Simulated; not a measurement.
**Geometry relaxation, with input and output: Ba**

The run: geometry relaxation of Ba (P6₃/mmc, 2 atoms in the cell). Method and program: DFT, PBE, PAW with the program's default frozen-core files, scalar-relativistic, no spin polarisation.

The structure was built on a prototype by a generator; it need not be a known phase. It belongs to a series of runs on one base structure; here: hcp relaxed, PAW files. Figures and captions count atoms from 1; the log counts them from 0 in places.

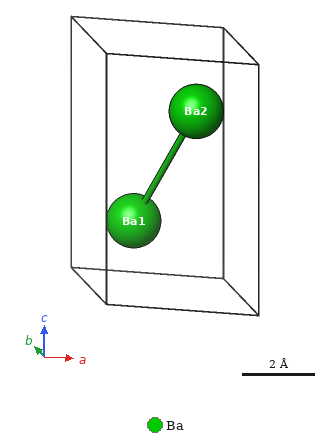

**Figure 1.** The starting structure (ball-and-stick view of the cell of the calculation, seen slightly off an axis; atoms are numbered from 1 in the order of the input). Near neighbours in the crystal (not all of them lie inside the picture): Ba has 12 Ba at 4.46 to 4.49 Å.

Input file:
```yaml
crystal:
  lattice:
    - [4.488698186, 0.0, 0.0]
    - [-2.244349093, 3.887326659, 0.0]
    - [0.0, 0.0, 7.2716910613]
  atoms:
    - { symbol: Ba, position: [0.3333333333, 0.6666666667, 0.25] }
    - { symbol: Ba, position: [0.6666666667, 0.3333333333, 0.75] }
kpoints:
  mp_grid: { grid: [11, 11, 6] }
scf:
  occupations: { method: fermi_dirac, width: 0.05 }
hamiltonian:
  xc: pbe
  pseudopotentials: { kind: paw }
output:
  forces: true
  stress: true
relax:
  f_tol: 0.005
  max_steps: 40
  cell: {}
```

Launch command:
```bash
dft run input.yaml --threads 1 --pin off --max-ram 3072MiB --backend cpu --events-out ev --progress --plain --runs-dir out
```

What the program printed:
```
Engine: dft, aarch64-unknown-linux-gnu
Pseudopotentials: kind: paw
Pseudopotential: Ba, paw, valence charge 10, recommended cutoff 420 eV (normal), Ba.paw
Functional definition: PBE
  parameter kappa = 0.804
  parameter beta = 0.06672455060314922
  exchange = pbe_x(kappa = kappa, mu = beta*pi^2/3)
  correlation = pbe_c(beta = beta)
Crystal: 2 atoms, lattice volume = 126.884 Å³
Basis set: ecut = 420 eV, 2539 PW (Γ), exchange–correlation on 64×64×100 points (8 copies of the dense FFT grid, shifted against one another)
Bands: 14, of which v1, the nominal top of the filled ones, is band 10 counted from 1 (9 counted from 0)
Symmetry: 24 space group operations
Space group: P63/mmc (ITA 194), of the structure as read, at distance tolerance 5.0e-5 Å
k-points: 64 of 726
Non-local potential: Ba, projectors of the file, l = 0: 3, l = 1: 2, l = 2: 2, l = 3: 2
PAW form: soft (Blöchl's): semilocal exchange-correlation on the pseudo side does not see the compensation charge
PAW one-centre angular grid: Ba, 194 points (default); XC on 64 Gauss nodes
Initial density: superposition of atomic densities (neutral atoms: chi_scale 0, normalization atom), corrected by the library's trained network
Initial wavefunctions: pseudopotential atomic-orbital guess
Functional: x = pbe(κ = 0.804, μ = 0.2195149727645171), c = pbe(β = 0.06672455060314922)
SCF iter   1: F=—  HF=-11899.067424 eV  |F-HF|=—  |Δ(HF+E_count)|=         —  Δρ=1.77e-3  dr2=1.00e-2  ethr=1.77e-3  ⟨swp⟩=7.0  Hψ=6173  notcnv=0
preconditioner: auto → Kerker (q_TF=auto, 2.005 Å⁻¹)  [metal: Δε(μ)=0.043 eV  Ē_g=1.698 eV  σ=0.050 eV  W_gap=0.20  n_scr=22 (ndim 8)  ℏωp=6.6 eV  f_vac=0.000  D(μ)=3.09/eV (n_scr^D=22)]
SCF iter   2: F=—  HF=-11899.066695 eV  |F-HF|=—  |Δ(HF+E_count)|=   7.29e-4  Δρ=1.27e-3  dr2=5.52e-3  ethr=5.01e-5  ⟨swp⟩=1.3  Hψ=1475  notcnv=0
SCF iter   3: F=—  HF=-11899.065890 eV  |F-HF|=—  |Δ(HF+E_count)|=   8.06e-4  Δρ=3.26e-4  dr2=3.88e-4  ethr=2.76e-5  ⟨swp⟩=1.0  Hψ=896  notcnv=0
SCF iter   4: F=—  HF=-11899.065841 eV  |F-HF|=—  |Δ(HF+E_count)|=   4.85e-5  Δρ=9.00e-5  dr2=4.73e-6  ethr=1.94e-6  ⟨swp⟩=2.1  Hψ=1035  notcnv=0
SCF iter   5: F=—  HF=-11899.065846 eV  |F-HF|=—  |Δ(HF+E_count)|=   4.66e-6  Δρ=1.40e-5  dr2=2.92e-7  ethr=2.36e-8  ⟨swp⟩=2.4  Hψ=1501  notcnv=0
SCF iter   6: F=-11899.065846 eV  HF=-11899.065846 eV  |F-HF|=9.57e-10  |Δ(HF+E_count)|=   1.69e-7  Δρ=2.68e-6  dr2=1.60e-8  ethr=5.00e-10  ⟨swp⟩=4.9  Hψ=3374  notcnv=0
SCF 1 converged in 6 iterations: F = -11899.065846 eV  dr2 = 1.60e-8
  greatest PAW one-centre occupation: 0.959 electrons in one spin orbital (limit 2), on the Ba atom at site 1 (counted from 0), in its partial waves of l = 0
relax step   1: F+E_penalty+E_count = -11899.06584588 eV  Δ(F+E_penalty+E_count) = +0.000e0 eV  max|allowed force component| = 6.072e-18 eV/Å  Δτ_max = 0.0000 Å  P = +0.002 GPa  Ω = 126.884 Å³  (6 SCF iters, dr2 threshold 1.00e-7 eV, accepted)
Crystal: 2 atoms, lattice volume = 126.891 Å³
Initial density: handed on by an earlier stage of this run
Initial wavefunctions: those handed on with the density
iter 1 solved again at ethr=1.01e-7 eV; its pass at ethr=3.10e-3 eV (dr2=2.02e-5 eV) is discarded
SCF iter   1: F=—  HF=-11899.066319 eV  |F-HF|=—  |Δ(HF+E_count)|=         —  Δρ=5.24e-5  dr2=4.69e-6  ethr=1.01e-7  ⟨swp⟩=3.1  Hψ=7493  notcnv=0
preconditioner: auto → Kerker (q_TF=auto, 2.005 Å⁻¹)  [metal: Δε(μ)=0.040 eV  Ē_g=1.694 eV  σ=0.050 eV  W_gap=0.19  n_scr=22 (ndim 8)  ℏωp=6.6 eV  f_vac=0.000  D(μ)=3.15/eV (n_scr^D=22)]
SCF iter   2: F=—  HF=-11899.066320 eV  |F-HF|=—  |Δ(HF+E_count)|=   8.73e-7  Δρ=3.44e-5  dr2=2.15e-6  ethr=2.34e-8  ⟨swp⟩=1.0  Hψ=896  notcnv=0
SCF iter   3: F=-11899.066320 eV  HF=-11899.066320 eV  |F-HF|=6.98e-9  |Δ(HF+E_count)|=   5.54e-7  Δρ=4.87e-6  dr2=6.88e-8  ethr=3.92e-10  ⟨swp⟩=4.1  Hψ=3942  notcnv=0
SCF 2 converged in 3 iterations: F = -11899.066320 eV  dr2 = 6.88e-8
relax step   2: F+E_penalty+E_count = -11899.06632007 eV  Δ(F+E_penalty+E_count) = -4.742e-4 eV  max|allowed force component| = 9.252e-18 eV/Å  Δτ_max = 0.0000 Å  P = +0.003 GPa  Ω = 126.891 Å³  energy of the carried Pulay correction = -4.313e-8 eV  (3 SCF iters, dr2 threshold 7.84e-8 eV, accepted)
Crystal: 2 atoms, lattice volume = 126.963 Å³
iter 1 solved again at ethr=5.22e-7 eV; its pass at ethr=3.10e-3 eV (dr2=1.04e-4 eV) is discarded
SCF iter   1: F=—  HF=-11899.066800 eV  |F-HF|=—  |Δ(HF+E_count)|=         —  Δρ=1.32e-4  dr2=3.09e-5  ethr=5.22e-7  ⟨swp⟩=3.2  Hψ=7689  notcnv=0
preconditioner: auto → Kerker (q_TF=auto, 2.005 Å⁻¹)  [metal: Δε(μ)=0.038 eV  Ē_g=1.691 eV  σ=0.050 eV  W_gap=0.18  n_scr=22 (ndim 8)  ℏωp=6.6 eV  f_vac=0.000  D(μ)=3.13/eV (n_scr^D=22)]
SCF iter   2: F=—  HF=-11899.066806 eV  |F-HF|=—  |Δ(HF+E_count)|=   6.08e-6  Δρ=8.69e-5  dr2=1.44e-5  ethr=1.54e-7  ⟨swp⟩=1.0  Hψ=896  notcnv=0
SCF iter   3: F=—  HF=-11899.066809 eV  |F-HF|=—  |Δ(HF+E_count)|=   3.34e-6  Δρ=1.23e-5  dr2=4.53e-7  ethr=7.18e-8  ⟨swp⟩=2.2  Hψ=1134  notcnv=0
SCF iter   4: F=-11899.066809 eV  HF=-11899.066809 eV  |F-HF|=2.45e-9  |Δ(HF+E_count)|=   1.26e-8  Δρ=1.89e-6  dr2=6.37e-9  ethr=2.07e-10  ⟨swp⟩=3.7  Hψ=4046  notcnv=0
SCF 3 converged in 4 iterations: F = -11899.066809 eV  dr2 = 6.37e-9
relax step   3: F+E_penalty+E_count = -11899.06680900 eV  Δ(F+E_penalty+E_count) = -4.889e-4 eV  max|allowed force component| = 9.252e-18 eV/Å  Δτ_max = 0.0000 Å  P = +0.003 GPa  Ω = 126.963 Å³  energy of the carried Pulay correction = -6.086e-7 eV  (4 SCF iters, dr2 threshold 4.13e-8 eV, accepted)
Basis set: ecut = 420 eV, 2539 PW (Γ), exchange–correlation on 60×60×100 points (8 copies of the dense FFT grid, shifted against one another)
Initial wavefunctions: pseudopotential atomic-orbital guess (no wavefunctions were taken with the density)
iter 1 solved again at ethr=5.56e-8 eV; its pass at ethr=3.10e-3 eV (dr2=1.11e-5 eV) is discarded
SCF iter   1: F=—  HF=-11899.066810 eV  |F-HF|=—  |Δ(HF+E_count)|=         —  Δρ=3.33e-6  dr2=7.41e-9  ethr=5.56e-8  ⟨swp⟩=3.5  Hψ=9148  notcnv=0
preconditioner: auto → Kerker (q_TF=auto, 2.005 Å⁻¹)  [metal: Δε(μ)=0.038 eV  Ē_g=1.691 eV  σ=0.050 eV  W_gap=0.18  n_scr=22 (ndim 8)  ℏωp=6.6 eV  f_vac=0.000  D(μ)=3.14/eV (n_scr^D=22)]
SCF iter   2: F=—  HF=-11899.066810 eV  |F-HF|=—  |Δ(HF+E_count)|=   4.78e-7  Δρ=1.93e-6  dr2=3.52e-9  ethr=3.70e-11  ⟨swp⟩=2.5  Hψ=1694  notcnv=0
SCF iter   3: F=—  HF=-11899.066810 eV  |F-HF|=—  |Δ(HF+E_count)|=   6.71e-9  Δρ=3.77e-7  dr2=2.63e-10  ethr=1.76e-11  ⟨swp⟩=2.5  Hψ=1565  notcnv=0
SCF iter   4: F=—  HF=-11899.066810 eV  |F-HF|=—  |Δ(HF+E_count)|=  4.55e-11  Δρ=2.58e-7  dr2=3.46e-11  ethr=1.31e-12  ⟨swp⟩=1.0  Hψ=896  notcnv=0
SCF iter   5: F=-11899.066810 eV  HF=-11899.066810 eV  |F-HF|=9.09e-12  |Δ(HF+E_count)|=  1.02e-10  Δρ=2.46e-8  dr2=7.10e-13  ethr=1.00e-12  ⟨swp⟩=5.9  Hψ=4100  notcnv=0
SCF 4 converged in 5 iterations: F = -11899.066810 eV  dr2 = 7.10e-13
relax step   4: F+E_penalty+E_count = -11899.06680970 eV  Δ(F+E_penalty+E_count) = -7.053e-7 eV  max|allowed force component| = 9.252e-18 eV/Å  Δτ_max = 0.0000 Å  P = +0.003 GPa  Ω = 126.963 Å³  stress off target by 4.52e-3 GPa  SCF on the basis re-selected at this cell (its energy is not comparable with the rows above)  (5 SCF iters)
```

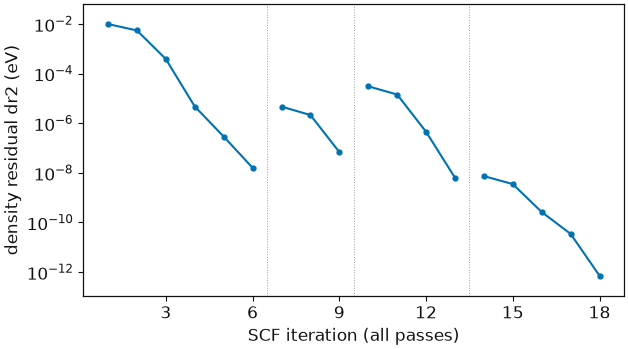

**Figure 2.** Convergence of the self-consistent field: density residual dr2 against the SCF iteration. The dotted lines part the SCF passes of the relaxation: geometry steps, rejected trials and re-solves on a re-selected basis. The passes take 6, 3, 4 and 5 iterations.

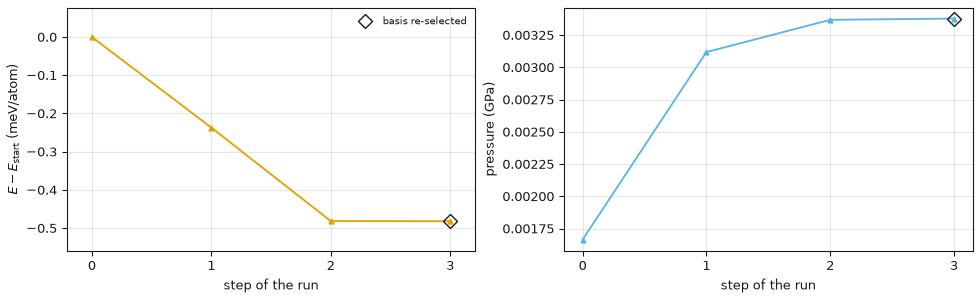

**Figure 3.** Progress of the relaxation, step by step (the first geometry is step 0 here and step 1 in the log).

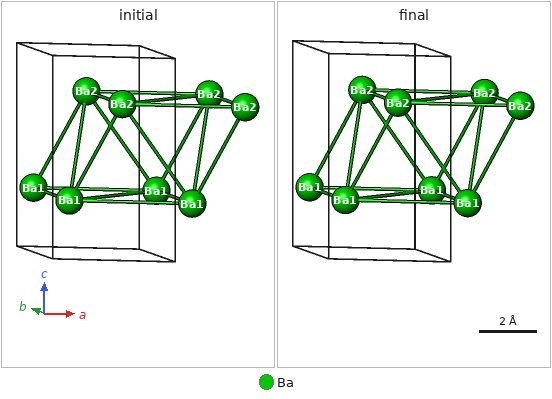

**Figure 4.** Before (left) and after (right) the relaxation, at one scale (ball-and-stick view of the cell of the calculation, repeated 2 × 2 × 1, seen slightly off an axis). The atoms keep their places relative to the cell (all moves are under 0.005 Å). Cell: a = b 4.489 → 4.469 Å (−0.4 %), c 7.272 → 7.341 Å (+1.0 %). Volume +0.1 %. Distances before and after: Ba1–Ba2 4.465 → 4.487 Å, Ba1–Ba1 4.489 → 4.469 Å. The space group stays P6_3/mmc (No. 194). Over 2 geometry steps the energy falls by 0.5 meV per atom. All forces vanish by symmetry, so only the cell relaxes. The pressure goes from 0.00 to 0.00 GPa. A last SCF at the same geometry on a re-selected plane-wave basis shifts the energy by next to nothing (0.0 meV per atom). (Atoms are counted from 1 in the order of the input.)

```
basis re-selected at this cell: Δ(F+E_penalty+E_count) = -7.053e-7 eV, ΔP = +0.000 GPa vs the last step (what re-selecting the basis moved, of the pressure what is left beyond the Pulay correction that the steps carried, after the strain that the cell walked since its last selection, with what the two solves' SCF thresholds leave and, on support functions, any second-order correction that the steps lacked; it is no measure of the basis error at this ecutwfc). The dense FFT grid was sized anew with the basis: this SCF ran on 30×30×50 points, the steps before it on 32×32×50, so part of this shift can come from that change (see relax.cell in the input reference). This SCF's stress stands 4.52e-3 GPa from its target on what of the cell is left free (relax.cell.stress_tol is 5.00e-2 GPa) and its largest allowed force component is 9.25e-18 eV/Å (relax.f_tol is 5.00e-3 eV/Å): within both
SCF converged after 5 iterations
Free energy (F): -11899.066810 eV
Harris-Foulkes:  -11899.066810 eV  (|F-HF|=9.09e-12)
Internal energy: -11899.040578 eV  (E = F + TS)
E sigma→0 (E₀):  -11899.053694 eV
Entropy (-TS):   -0.026231 eV (-13.116 meV/atom)
Fermi energy:    5.798834 eV
--- Per-component energies (eV) ---
  E_band       = -170.841019
  E_kinetic    = 332.732201
  E_local      = -758.521370  (includes V_loc(G=0)·N_el)
  E_nonlocal   = 114.220404
  E_hartree    = 239.654511
  E_xc         = -332.928626
  E_vxc        = -267.039886  (∫ρ·V_xc dr)
  E_paw        = -10451.662230  (= ΣΔE_a)
  E_vpaw       = -71.541406  (= ΣTr[D̂ρ^β])
  E_aug_tail   = -0.000004  (compensation charges beyond the density's cutoff)
  E_ewald      = -1042.535466
  E_smearing   = -0.026231  (= −TS)
  E_closure    = -0.000000  (closes the sum)
  Σ components = -11899.066810   (vs F -11899.066810, Δ=0.00e0)
--- Forces (eV/Å), atoms counted from 1 ---
  atom   1  Ba     0.00000000     0.00000000     0.00000000
  atom   2  Ba     0.00000000    -0.00000000     0.00000000
  max |Σ_I F_I| component: 1.16e-18 eV/Å
--- Stress (GPa, compression-positive) ---
        0.004523       0.000000       0.000000
        0.000000       0.004523      -0.000000
        0.000000      -0.000000       0.001089
  P = ⅓ Tr σ = 0.0034 GPa (0.034 kbar)
--- Relaxed structure (3 steps of the walk, 3 accepted, 1 SCFs on fresh bases) ---
  F+E_penalty+E_count = -11899.06680970 eV   max|allowed force component| = 9.252e-18 eV/Å   (the final SCF, on the basis selected at the relaxed cell)
  cell:  # Å, volume = 126.9630 Å³
    - [4.46884385124056, 0.0, 0.0]
    - [-2.23442192562028, 3.8701323007202117, 0.0]
    - [0.0, 0.0, 7.341015568770137]
  atoms:
    - { symbol: Ba, position: [0.3333333333333333, 0.6666666666666666, 0.25] }
    - { symbol: Ba, position: [0.6666666666666665, 0.3333333333333333, 0.7499999999999999] }
```

Trajectory as extended XYZ (Å, eV, eV/Å), 4 frames, from step=1 to step=4:
```
2
Lattice="4.4887 0.0000 0.0000 -2.2443 3.8873 0.0000 0.0000 0.0000 7.2717" Properties=species:S:1:pos:R:3:forces:R:3 step=1 energy=-11899.06585 pressure_GPa=0.00
Ba    0.0000    2.5916    1.8179    0.0000   0.0000   0.0000
Ba    2.2443    1.2958    5.4538    0.0000   0.0000   0.0000
2
Lattice="4.4828 0.0000 0.0000 -2.2414 3.8822 0.0000 0.0000 0.0000 7.2911" Properties=species:S:1:pos:R:3:forces:R:3 step=2 energy=-11899.06632 pressure_GPa=0.00
Ba    0.0000    2.5882    1.8228    0.0000   0.0000   0.0000
Ba    2.2414    1.2941    5.4683    0.0000   0.0000   0.0000
2
Lattice="4.4688 0.0000 0.0000 -2.2344 3.8701 0.0000 0.0000 0.0000 7.3410" Properties=species:S:1:pos:R:3:forces:R:3 step=3 energy=-11899.06681 pressure_GPa=0.00
Ba    0.0000    2.5801    1.8353    0.0000   0.0000   0.0000
Ba    2.2344    1.2900    5.5058    0.0000   0.0000   0.0000
2
Lattice="4.4688 0.0000 0.0000 -2.2344 3.8701 0.0000 0.0000 0.0000 7.3410" Properties=species:S:1:pos:R:3:forces:R:3 step=4 energy=-11899.06681 pressure_GPa=0.00
Ba    0.0000    2.5801    1.8353    0.0000   0.0000   0.0000
Ba    2.2344    1.2900    5.5058    0.0000   0.0000   0.0000
```

Summary:

```json
{"quantity": "outcome", "value": "converged"}
{"quantity": "space group (tolerance 0.01 Å)", "value": "P6₃/mmc (194)"}
{"quantity": "electrons treated", "value": "20"}
{"quantity": "free energy", "value": "−11899.0668 eV"}
{"quantity": "Fermi energy", "value": "5.799 eV"}
{"quantity": "pressure", "value": "0.00 GPa"}
{"quantity": "final volume", "value": "126.96 Å³"}
{"quantity": "largest force (length of the vector) at the end", "value": "under 0.001 eV/Å"}
{"quantity": "final cell", "value": "a = 4.469 Å, b = 4.469 Å, c = 7.341 Å, α = 90.00°, β = 90.00°, γ = 120.00°"}
{"quantity": "hardware", "value": "1 thread of Arm Neoverse V1, 24 GiB of memory available, shared host"}
{"quantity": "wall time", "value": "23 s"}
{"quantity": "peak memory", "value": "0.42 GiB"}
```
